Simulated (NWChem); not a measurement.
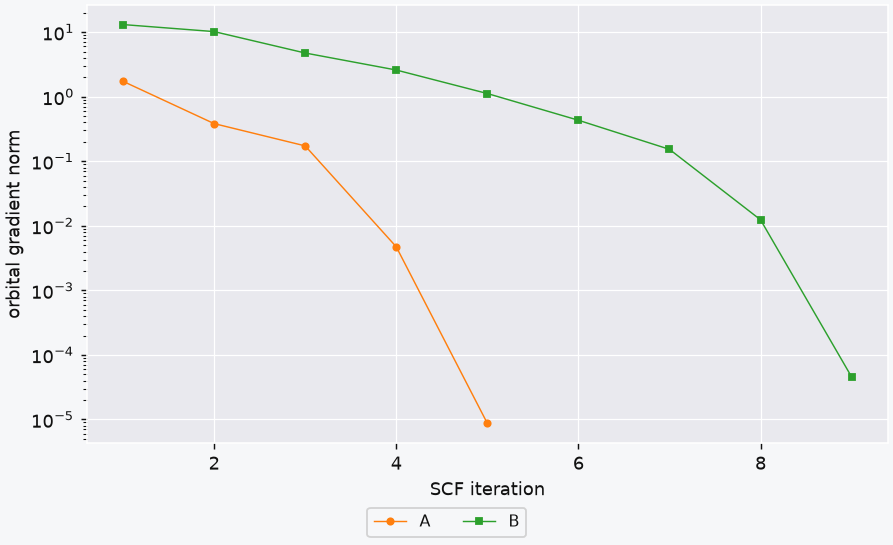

Two SCF runs that differ in one setting.
- system: C2H3O (SMILES CC#[O+]) (charge +1)
- method: NWChem, RHF MP4, x2c-SVPall-2c

A: usual settings
B: guess set to hcore

### How did each SCF end?

Run A converged in 5 iterations. Run B converged in 9 iterations. A core-Hamiltonian guess ignores the electrons' repulsion and starts much further from the solution. Both end at the same energy within 1 meV.
